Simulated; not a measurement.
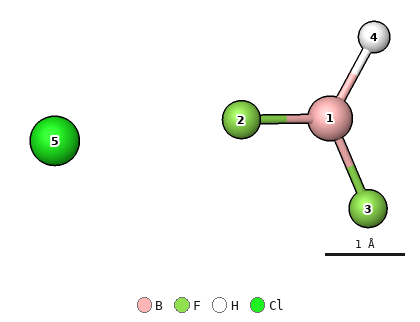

The input geometry (ball-and-stick view, seen at a tilt; atoms are numbered from 1 in the order of the input).

Molecular dynamics of BHClF2 (part 1 of 5)

The run: molecular dynamics of BHClF2, multiplicity 2. Method and program: UKS PBE0-D4/def2-SVP.

It belongs to a series of runs on one base structure; here: dynamics from the highest image of the converged band. Figures and captions count atoms from 1; the log counts them from 0 in places.

**The input**
```yaml
crystal:
  periodic: [false, false, false]
  atoms:
    - { symbol: B, position_ang: [-0.020705, -0.004183, -0.123518] }
    - { symbol: F, position_ang: [-0.061591, -0.056288, 1.191115] }
    - { symbol: F, position_ang: [1.156297, 0.004034, -0.699988] }
    - { symbol: H, position_ang: [-1.034297, 0.032802, -0.767503] }
    - { symbol: Cl, position_ang: [0.072897, 0.023635, 4.084893] }
magnetization:
  spin_polarized: true
  initial_magnetization: 1
basis:
  gaussian: { orbitals: def2-SVP }
hamiltonian:
  xc: pbe0
  dispersion: d4
md:
  timestep: 0.5
  n_steps: 200
  ensemble: nve
  temperature: 300.0
  initial_velocities: maxwell_boltzmann
  seed: 11099
```

Machine: 1 thread of Intel Xeon (Granite Rapids), 32 GiB of memory available, shared host.

Launch command:
```bash
dft run input.yaml --threads 1 --pin off --max-ram 2048MiB --backend cpu --events-out ev --progress --plain --runs-dir out
```

**Output**
```
Engine: dft, x86_64-unknown-linux-gnu
Functional definition: PBE0
  parameter a = 0.25
  parameter kappa = 0.804
  parameter beta = 0.06672455060314922
  exchange = (1 - a)*pbe_x(kappa = kappa, mu = beta*pi^2/3) + a*exact_x
  correlation = pbe_c(beta = beta)
665 factors; integrals over basis functions are off by at most 5.1e-4 eV
mean field evaluation 1: about -18629.8847 eV, gradient 2.1e1 eV
mean field evaluation 2: about -18628.9545 eV, gradient 2.8e1 eV
mean field evaluation 4: about -18631.2211 eV, gradient 3.1e-1 eV
mean field evaluation 8: about -18631.2667 eV, gradient 1.3e-2 eV
mean field evaluation 16: about -18631.2667 eV, gradient 5.3e-4 eV
mean field evaluation 32: about -18631.2667 eV, gradient 4.7e-6 eV
mean field -18631.26671945 eV, -684.6864232136 hartree, gradient 2.6e-7 eV, S^2 0.752246; 4 other end points of the search recorded, 0 dependent functions left out
the calculation of the forces begins
reference -18631.26674122 eV, -684.6864240136 hartree; 21, 20 occupied and 44, 45 virtual orbitals, 665 factors
md step     0: t =     0.00 fs  T =   300.0 K  F+E_penalty+E_count = -18631.30726929 eV  E_kin = 0.116334 eV  conserved = -18631.19093529 eV  (155 SCF iters)
these checks for a lower state are left out or cut short: starts, cluster_reference, orbital_swaps, neighbouring_geometries, increment
665 factors; integrals over basis functions are off by at most 5.1e-4 eV
mean field -18631.26512969 eV, -684.6863647909 hartree, gradient 5.5e-7 eV, S^2 0.752246; 0 other end points of the search recorded, 0 dependent functions left out
the calculation of the forces begins
reference -18631.26515142 eV, -684.6863655896 hartree; 21, 20 occupied and 44, 45 virtual orbitals, 665 factors
md step     1: t =     0.50 fs  T =   295.9 K  F+E_penalty+E_count = -18631.30565525 eV  E_kin = 0.114736 eV  conserved = -18631.19091917 eV  (96 SCF iters)
[... from here on the SCF iterations and repeated set-up lines of each step are left out, up to the last step ...]
md step     2: t =     1.00 fs  T =   284.4 K  F+E_penalty+E_count = -18631.30115294 eV  E_kin = 0.110278 eV  conserved = -18631.19087456 eV  (94 SCF iters)
md step     3: t =     1.50 fs  T =   267.3 K  F+E_penalty+E_count = -18631.29445975 eV  E_kin = 0.103649 eV  conserved = -18631.19081103 eV  (95 SCF iters)
md step     4: t =     2.00 fs  T =   247.1 K  F+E_penalty+E_count = -18631.28656613 eV  E_kin = 0.095822 eV  conserved = -18631.19074426 eV  (92 SCF iters)
md step     5: t =     2.50 fs  T =   226.5 K  F+E_penalty+E_count = -18631.27851176 eV  E_kin = 0.087820 eV  conserved = -18631.19069136 eV  (92 SCF iters)
md step     6: t =     3.00 fs  T =   207.5 K  F+E_penalty+E_count = -18631.27112161 eV  E_kin = 0.080457 eV  conserved = -18631.19066484 eV  (92 SCF iters)
md step     7: t =     3.50 fs  T =   191.2 K  F+E_penalty+E_count = -18631.26481339 eV  E_kin = 0.074146 eV  conserved = -18631.19066789 eV  (92 SCF iters)
md step     8: t =     4.00 fs  T =   177.6 K  F+E_penalty+E_count = -18631.25954713 eV  E_kin = 0.068854 eV  conserved = -18631.19069348 eV  (92 SCF iters)
md step     9: t =     4.50 fs  T =   165.6 K  F+E_penalty+E_count = -18631.25493095 eV  E_kin = 0.064203 eV  conserved = -18631.19072767 eV  (93 SCF iters)
md step    10: t =     5.00 fs  T =   153.9 K  F+E_penalty+E_count = -18631.25043405 eV  E_kin = 0.059679 eV  conserved = -18631.19075527 eV  (91 SCF iters)
md step    11: t =     5.50 fs  T =   141.5 K  F+E_penalty+E_count = -18631.24562107 eV  E_kin = 0.054856 eV  conserved = -18631.19076521 eV  (90 SCF iters)
md step    12: t =     6.00 fs  T =   127.8 K  F+E_penalty+E_count = -18631.24032618 eV  E_kin = 0.049573 eV  conserved = -18631.19075339 eV  (90 SCF iters)
md step    13: t =     6.50 fs  T =   113.5 K  F+E_penalty+E_count = -18631.23472168 eV  E_kin = 0.043999 eV  conserved = -18631.19072258 eV  (92 SCF iters)
md step    14: t =     7.00 fs  T =    99.5 K  F+E_penalty+E_count = -18631.22927920 eV  E_kin = 0.038599 eV  conserved = -18631.19068040 eV  (92 SCF iters)
md step    15: t =     7.50 fs  T =    87.7 K  F+E_penalty+E_count = -18631.22465349 eV  E_kin = 0.034017 eV  conserved = -18631.19063656 eV  (90 SCF iters)
md step    16: t =     8.00 fs  T =    79.8 K  F+E_penalty+E_count = -18631.22153061 eV  E_kin = 0.030930 eV  conserved = -18631.19060047 eV  (91 SCF iters)
md step    17: t =     8.50 fs  T =    77.1 K  F+E_penalty+E_count = -18631.22047854 eV  E_kin = 0.029899 eV  conserved = -18631.19057957 eV  (94 SCF iters)
md step    18: t =     9.00 fs  T =    80.6 K  F+E_penalty+E_count = -18631.22182712 eV  E_kin = 0.031249 eV  conserved = -18631.19057848 eV  (55 SCF iters)
md step    19: t =     9.50 fs  T =    90.2 K  F+E_penalty+E_count = -18631.22559315 eV  E_kin = 0.034995 eV  conserved = -18631.19059859 eV  (91 SCF iters)
md step    20: t =    10.00 fs  T =   105.3 K  F+E_penalty+E_count = -18631.23145785 eV  E_kin = 0.040820 eV  conserved = -18631.19063794 eV  (91 SCF iters)
md step    21: t =    10.50 fs  T =   124.1 K  F+E_penalty+E_count = -18631.23879911 eV  E_kin = 0.048108 eV  conserved = -18631.19069130 eV  (89 SCF iters)
md step    22: t =    11.00 fs  T =   144.5 K  F+E_penalty+E_count = -18631.24677681 eV  E_kin = 0.056026 eV  conserved = -18631.19075050 eV  (89 SCF iters)
md step    23: t =    11.50 fs  T =   164.2 K  F+E_penalty+E_count = -18631.25446435 eV  E_kin = 0.063659 eV  conserved = -18631.19080525 eV  (95 SCF iters)
md step    24: t =    12.00 fs  T =   180.9 K  F+E_penalty+E_count = -18631.26101145 eV  E_kin = 0.070166 eV  conserved = -18631.19084515 eV  (89 SCF iters)
md step    25: t =    12.50 fs  T =   193.3 K  F+E_penalty+E_count = -18631.26580929 eV  E_kin = 0.074948 eV  conserved = -18631.19086164 eV  (91 SCF iters)
md step    26: t =    13.00 fs  T =   200.5 K  F+E_penalty+E_count = -18631.26862046 eV  E_kin = 0.077769 eV  conserved = -18631.19085122 eV  (89 SCF iters)
md step    27: t =    13.50 fs  T =   203.2 K  F+E_penalty+E_count = -18631.26962827 eV  E_kin = 0.078811 eV  conserved = -18631.19081762 eV  (88 SCF iters)
md step    28: t =    14.00 fs  T =   202.7 K  F+E_penalty+E_count = -18631.26937351 eV  E_kin = 0.078601 eV  conserved = -18631.19077203 eV  (93 SCF iters)
md step    29: t =    14.50 fs  T =   200.8 K  F+E_penalty+E_count = -18631.26857825 eV  E_kin = 0.077848 eV  conserved = -18631.19073009 eV  (89 SCF iters)
md step    30: t =    15.00 fs  T =   199.1 K  F+E_penalty+E_count = -18631.26790242 eV  E_kin = 0.077196 eV  conserved = -18631.19070668 eV  (88 SCF iters)
md step    31: t =    15.50 fs  T =   198.6 K  F+E_penalty+E_count = -18631.26771610 eV  E_kin = 0.077006 eV  conserved = -18631.19070986 eV  (88 SCF iters)
md step    32: t =    16.00 fs  T =   199.2 K  F+E_penalty+E_count = -18631.26797689 eV  E_kin = 0.077239 eV  conserved = -18631.19073747 eV  (88 SCF iters)
md step    33: t =    16.50 fs  T =   199.8 K  F+E_penalty+E_count = -18631.26826325 eV  E_kin = 0.077485 eV  conserved = -18631.19077808 eV  (109 SCF iters)
md step    34: t =    17.00 fs  T =   198.9 K  F+E_penalty+E_count = -18631.26794968 eV  E_kin = 0.077134 eV  conserved = -18631.19081581 eV  (89 SCF iters)
md step    35: t =    17.50 fs  T =   195.0 K  F+E_penalty+E_count = -18631.26645108 eV  E_kin = 0.075615 eV  conserved = -18631.19083651 eV  (88 SCF iters)
md step    36: t =    18.00 fs  T =   187.2 K  F+E_penalty+E_count = -18631.26344273 eV  E_kin = 0.072610 eV  conserved = -18631.19083242 eV  (89 SCF iters)
md step    37: t =    18.50 fs  T =   175.8 K  F+E_penalty+E_count = -18631.25898384 eV  E_kin = 0.068180 eV  conserved = -18631.19080374 eV  (89 SCF iters)
md step    38: t =    19.00 fs  T =   161.8 K  F+E_penalty+E_count = -18631.25351862 eV  E_kin = 0.062761 eV  conserved = -18631.19075729 eV  (89 SCF iters)
md step    39: t =    19.50 fs  T =   147.2 K  F+E_penalty+E_count = -18631.24777293 eV  E_kin = 0.057069 eV  conserved = -18631.19070372 eV  (90 SCF iters)
md step    40: t =    20.00 fs  T =   133.9 K  F+E_penalty+E_count = -18631.24258967 eV  E_kin = 0.051935 eV  conserved = -18631.19065424 eV  (89 SCF iters)
md step    41: t =    20.50 fs  T =   124.1 K  F+E_penalty+E_count = -18631.23875107 eV  E_kin = 0.048133 eV  conserved = -18631.19061842 eV  (90 SCF iters)
md step    42: t =    21.00 fs  T =   119.2 K  F+E_penalty+E_count = -18631.23682580 eV  E_kin = 0.046223 eV  conserved = -18631.19060268 eV  (89 SCF iters)
md step    43: t =    21.50 fs  T =   119.8 K  F+E_penalty+E_count = -18631.23706483 eV  E_kin = 0.046455 eV  conserved = -18631.19060963 eV  (89 SCF iters)
md step    44: t =    22.00 fs  T =   125.6 K  F+E_penalty+E_count = -18631.23935779 eV  E_kin = 0.048720 eV  conserved = -18631.19063809 eV  (92 SCF iters)
md step    45: t =    22.50 fs  T =   135.6 K  F+E_penalty+E_count = -18631.24325192 eV  E_kin = 0.052569 eV  conserved = -18631.19068320 eV  (90 SCF iters)
md step    46: t =    23.00 fs  T =   147.7 K  F+E_penalty+E_count = -18631.24803098 eV  E_kin = 0.057294 eV  conserved = -18631.19073689 eV  (91 SCF iters)
md step    47: t =    23.50 fs  T =   160.0 K  F+E_penalty+E_count = -18631.25284562 eV  E_kin = 0.062057 eV  conserved = -18631.19078878 eV  (90 SCF iters)
md step    48: t =    24.00 fs  T =   170.3 K  F+E_penalty+E_count = -18631.25687978 eV  E_kin = 0.066052 eV  conserved = -18631.19082776 eV  (89 SCF iters)
md step    49: t =    24.50 fs  T =   177.1 K  F+E_penalty+E_count = -18631.25952697 eV  E_kin = 0.068683 eV  conserved = -18631.19084428 eV  (88 SCF iters)
md step    50: t =    25.00 fs  T =   179.8 K  F+E_penalty+E_count = -18631.26053876 eV  E_kin = 0.069705 eV  conserved = -18631.19083327 eV  (88 SCF iters)
md step    51: t =    25.50 fs  T =   178.7 K  F+E_penalty+E_count = -18631.26010049 eV  E_kin = 0.069304 eV  conserved = -18631.19079652 eV  (88 SCF iters)
md step    52: t =    26.00 fs  T =   175.5 K  F+E_penalty+E_count = -18631.25879650 eV  E_kin = 0.068053 eV  conserved = -18631.19074399 eV  (91 SCF iters)
md step    53: t =    26.50 fs  T =   172.2 K  F+E_penalty+E_count = -18631.25745182 eV  E_kin = 0.066760 eV  conserved = -18631.19069161 eV  (93 SCF iters)
md step    54: t =    27.00 fs  T =   170.8 K  F+E_penalty+E_count = -18631.25688284 eV  E_kin = 0.066226 eV  conserved = -18631.19065650 eV  (88 SCF iters)
md step    55: t =    27.50 fs  T =   172.7 K  F+E_penalty+E_count = -18631.25763274 eV  E_kin = 0.066982 eV  conserved = -18631.19065065 eV  (89 SCF iters)
md step    56: t =    28.00 fs  T =   178.2 K  F+E_penalty+E_count = -18631.25978711 eV  E_kin = 0.069111 eV  conserved = -18631.19067618 eV  (88 SCF iters)
md step    57: t =    28.50 fs  T =   186.2 K  F+E_penalty+E_count = -18631.26294195 eV  E_kin = 0.072217 eV  conserved = -18631.19072445 eV  (89 SCF iters)
md step    58: t =    29.00 fs  T =   194.8 K  F+E_penalty+E_count = -18631.26633618 eV  E_kin = 0.075556 eV  conserved = -18631.19077973 eV  (109 SCF iters)
md step    59: t =    29.50 fs  T =   201.8 K  F+E_penalty+E_count = -18631.26909467 eV  E_kin = 0.078269 eV  conserved = -18631.19082517 eV  (53 SCF iters)
md step    60: t =    30.00 fs  T =   205.4 K  F+E_penalty+E_count = -18631.27048979 eV  E_kin = 0.079641 eV  conserved = -18631.19084869 eV  (89 SCF iters)
md step    61: t =    30.50 fs  T =   204.5 K  F+E_penalty+E_count = -18631.27013449 eV  E_kin = 0.079289 eV  conserved = -18631.19084554 eV  (93 SCF iters)
md step    62: t =    31.00 fs  T =   199.2 K  F+E_penalty+E_count = -18631.26806057 eV  E_kin = 0.077242 eV  conserved = -18631.19081847 eV  (97 SCF iters)
md step    63: t =    31.50 fs  T =   190.6 K  F+E_penalty+E_count = -18631.26468053 eV  E_kin = 0.073905 eV  conserved = -18631.19077542 eV  (91 SCF iters)
md step    64: t =    32.00 fs  T =   180.4 K  F+E_penalty+E_count = -18631.26066546 eV  E_kin = 0.069939 eV  conserved = -18631.19072666 eV  (92 SCF iters)
md step    65: t =    32.50 fs  T =   170.5 K  F+E_penalty+E_count = -18631.25678368 eV  E_kin = 0.066101 eV  conserved = -18631.19068222 eV  (105 SCF iters)
md step    66: t =    33.00 fs  T =   162.7 K  F+E_penalty+E_count = -18631.25374012 eV  E_kin = 0.063090 eV  conserved = -18631.19065020 eV  (91 SCF iters)
md step    67: t =    33.50 fs  T =   158.4 K  F+E_penalty+E_count = -18631.25204464 eV  E_kin = 0.061409 eV  conserved = -18631.19063591 eV  (90 SCF iters)
md step    68: t =    34.00 fs  T =   158.0 K  F+E_penalty+E_count = -18631.25192510 eV  E_kin = 0.061284 eV  conserved = -18631.19064146 eV  (87 SCF iters)
md step    69: t =    34.50 fs  T =   161.5 K  F+E_penalty+E_count = -18631.25329211 eV  E_kin = 0.062626 eV  conserved = -18631.19066570 eV  (87 SCF iters)
md step    70: t =    35.00 fs  T =   167.8 K  F+E_penalty+E_count = -18631.25575754 eV  E_kin = 0.065053 eV  conserved = -18631.19070431 eV  (94 SCF iters)
md step    71: t =    35.50 fs  T =   175.2 K  F+E_penalty+E_count = -18631.25870515 eV  E_kin = 0.067955 eV  conserved = -18631.19075008 eV  (92 SCF iters)
md step    72: t =    36.00 fs  T =   182.1 K  F+E_penalty+E_count = -18631.26140747 eV  E_kin = 0.070614 eV  conserved = -18631.19079363 eV  (95 SCF iters)
md step    73: t =    36.50 fs  T =   186.6 K  F+E_penalty+E_count = -18631.26317599 eV  E_kin = 0.072351 eV  conserved = -18631.19082490 eV  (88 SCF iters)
md step    74: t =    37.00 fs  T =   187.4 K  F+E_penalty+E_count = -18631.26352058 eV  E_kin = 0.072685 eV  conserved = -18631.19083527 eV  (89 SCF iters)
md step    75: t =    37.50 fs  T =   184.3 K  F+E_penalty+E_count = -18631.26228259 eV  E_kin = 0.071462 eV  conserved = -18631.19082050 eV  (91 SCF iters)
md step    76: t =    38.00 fs  T =   177.7 K  F+E_penalty+E_count = -18631.25969879 eV  E_kin = 0.068916 eV  conserved = -18631.19078286 eV  (90 SCF iters)
md step    77: t =    38.50 fs  T =   169.2 K  F+E_penalty+E_count = -18631.25636119 eV  E_kin = 0.065629 eV  conserved = -18631.19073209 eV  (86 SCF iters)
md step    78: t =    39.00 fs  T =   160.9 K  F+E_penalty+E_count = -18631.25306326 eV  E_kin = 0.062380 eV  conserved = -18631.19068326 eV  (89 SCF iters)
md step    79: t =    39.50 fs  T =   154.5 K  F+E_penalty+E_count = -18631.25056514 eV  E_kin = 0.059913 eV  conserved = -18631.19065210 eV  (89 SCF iters)
md step    80: t =    40.00 fs  T =   151.4 K  F+E_penalty+E_count = -18631.24935125 eV  E_kin = 0.058702 eV  conserved = -18631.19064910 eV  (87 SCF iters)
md step    81: t =    40.50 fs  T =   151.6 K  F+E_penalty+E_count = -18631.24946874 eV  E_kin = 0.058793 eV  conserved = -18631.19067531 eV  (88 SCF iters)
md step    82: t =    41.00 fs  T =   154.2 K  F+E_penalty+E_count = -18631.25051061 eV  E_kin = 0.059789 eV  conserved = -18631.19072195 eV  (89 SCF iters)
md step    83: t =    41.50 fs  T =   157.2 K  F+E_penalty+E_count = -18631.25174985 eV  E_kin = 0.060976 eV  conserved = -18631.19077394 eV  (104 SCF iters)
md step    84: t =    42.00 fs  T =   158.7 K  F+E_penalty+E_count = -18631.25237090 eV  E_kin = 0.061555 eV  conserved = -18631.19081568 eV  (49 SCF iters)
md step    85: t =    42.50 fs  T =   157.0 K  F+E_penalty+E_count = -18631.25171195 eV  E_kin = 0.060876 eV  conserved = -18631.19083614 eV  (49 SCF iters)
md step    86: t =    43.00 fs  T =   151.1 K  F+E_penalty+E_count = -18631.24943963 eV  E_kin = 0.058608 eV  conserved = -18631.19083138 eV  (50 SCF iters)
md step    87: t =    43.50 fs  T =   141.3 K  F+E_penalty+E_count = -18631.24561509 eV  E_kin = 0.054811 eV  conserved = -18631.19080434 eV  (50 SCF iters)
md step    88: t =    44.00 fs  T =   128.7 K  F+E_penalty+E_count = -18631.24065290 eV  E_kin = 0.049890 eV  conserved = -18631.19076266 eV  (50 SCF iters)
md step    89: t =    44.50 fs  T =   114.7 K  F+E_penalty+E_count = -18631.23520411 eV  E_kin = 0.044488 eV  conserved = -18631.19071597 eV  (56 SCF iters)
md step    90: t =    45.00 fs  T =   101.4 K  F+E_penalty+E_count = -18631.23000512 eV  E_kin = 0.039332 eV  conserved = -18631.19067355 eV  (50 SCF iters)
md step    91: t =    45.50 fs  T =    90.5 K  F+E_penalty+E_count = -18631.22572940 eV  E_kin = 0.035087 eV  conserved = -18631.19064281 eV  (52 SCF iters)
md step    92: t =    46.00 fs  T =    83.1 K  F+E_penalty+E_count = -18631.22286800 eV  E_kin = 0.032240 eV  conserved = -18631.19062838 eV  (50 SCF iters)
md step    93: t =    46.50 fs  T =    80.0 K  F+E_penalty+E_count = -18631.22165364 eV  E_kin = 0.031022 eV  conserved = -18631.19063183 eV  (49 SCF iters)
md step    94: t =    47.00 fs  T =    80.9 K  F+E_penalty+E_count = -18631.22203494 eV  E_kin = 0.031383 eV  conserved = -18631.19065156 eV  (54 SCF iters)
md step    95: t =    47.50 fs  T =    85.2 K  F+E_penalty+E_count = -18631.22370249 eV  E_kin = 0.033020 eV  conserved = -18631.19068295 eV  (67 SCF iters)
md step    96: t =    48.00 fs  T =    91.4 K  F+E_penalty+E_count = -18631.22616427 eV  E_kin = 0.035446 eV  conserved = -18631.19071873 eV  (48 SCF iters)
md step    97: t =    48.50 fs  T =    98.3 K  F+E_penalty+E_count = -18631.22886257 eV  E_kin = 0.038113 eV  conserved = -18631.19074998 eV  (47 SCF iters)
md step    98: t =    49.00 fs  T =   104.6 K  F+E_penalty+E_count = -18631.23131567 eV  E_kin = 0.040548 eV  conserved = -18631.19076785 eV  (47 SCF iters)
md step    99: t =    49.50 fs  T =   109.6 K  F+E_penalty+E_count = -18631.23325628 eV  E_kin = 0.042490 eV  conserved = -18631.19076596 eV  (46 SCF iters)
md step   100: t =    50.00 fs  T =   113.4 K  F+E_penalty+E_count = -18631.23472820 eV  E_kin = 0.043985 eV  conserved = -18631.19074305 eV  (49 SCF iters)
md step   101: t =    50.50 fs  T =   117.1 K  F+E_penalty+E_count = -18631.23610124 eV  E_kin = 0.045396 eV  conserved = -18631.19070480 eV  (48 SCF iters)
md step   102: t =    51.00 fs  T =   122.0 K  F+E_penalty+E_count = -18631.23797886 eV  E_kin = 0.047315 eV  conserved = -18631.19066339 eV  (51 SCF iters)
md step   103: t =    51.50 fs  T =   129.9 K  F+E_penalty+E_count = -18631.24100678 eV  E_kin = 0.050373 eV  conserved = -18631.19063425 eV  (50 SCF iters)
md step   104: t =    52.00 fs  T =   141.8 K  F+E_penalty+E_count = -18631.24563458 eV  E_kin = 0.055004 eV  conserved = -18631.19063059 eV  (50 SCF iters)
md step   105: t =    52.50 fs  T =   158.0 K  F+E_penalty+E_count = -18631.25191342 eV  E_kin = 0.061255 eV  conserved = -18631.19065799 eV  (49 SCF iters)
md step   106: t =    53.00 fs  T =   177.2 K  F+E_penalty+E_count = -18631.25941153 eV  E_kin = 0.068700 eV  conserved = -18631.19071177 eV  (68 SCF iters)
md step   107: t =    53.50 fs  T =   197.3 K  F+E_penalty+E_count = -18631.26728646 eV  E_kin = 0.076508 eV  conserved = -18631.19077860 eV  (49 SCF iters)
md step   108: t =    54.00 fs  T =   215.7 K  F+E_penalty+E_count = -18631.27449005 eV  E_kin = 0.083649 eV  conserved = -18631.19084150 eV  (70 SCF iters)
md step   109: t =    54.50 fs  T =   229.9 K  F+E_penalty+E_count = -18631.28003087 eV  E_kin = 0.089145 eV  conserved = -18631.19088569 eV  (50 SCF iters)
md step   110: t =    55.00 fs  T =   238.0 K  F+E_penalty+E_count = -18631.28320460 eV  E_kin = 0.092302 eV  conserved = -18631.19090281 eV  (50 SCF iters)
md step   111: t =    55.50 fs  T =   239.4 K  F+E_penalty+E_count = -18631.28372781 eV  E_kin = 0.092836 eV  conserved = -18631.19089217 eV  (50 SCF iters)
md step   112: t =    56.00 fs  T =   234.4 K  F+E_penalty+E_count = -18631.28175379 eV  E_kin = 0.090894 eV  conserved = -18631.19085932 eV  (50 SCF iters)
md step   113: t =    56.50 fs  T =   224.3 K  F+E_penalty+E_count = -18631.27778887 eV  E_kin = 0.086975 eV  conserved = -18631.19081353 eV  (50 SCF iters)
```

Run time: the PBE0-D4/def2-SVP dynamics run behind this (5 atoms in its input) took 8.6 min of wall time on one thread of Intel Xeon 6975P-C (Granite Rapids). The machine was shared, and the program was a development build.
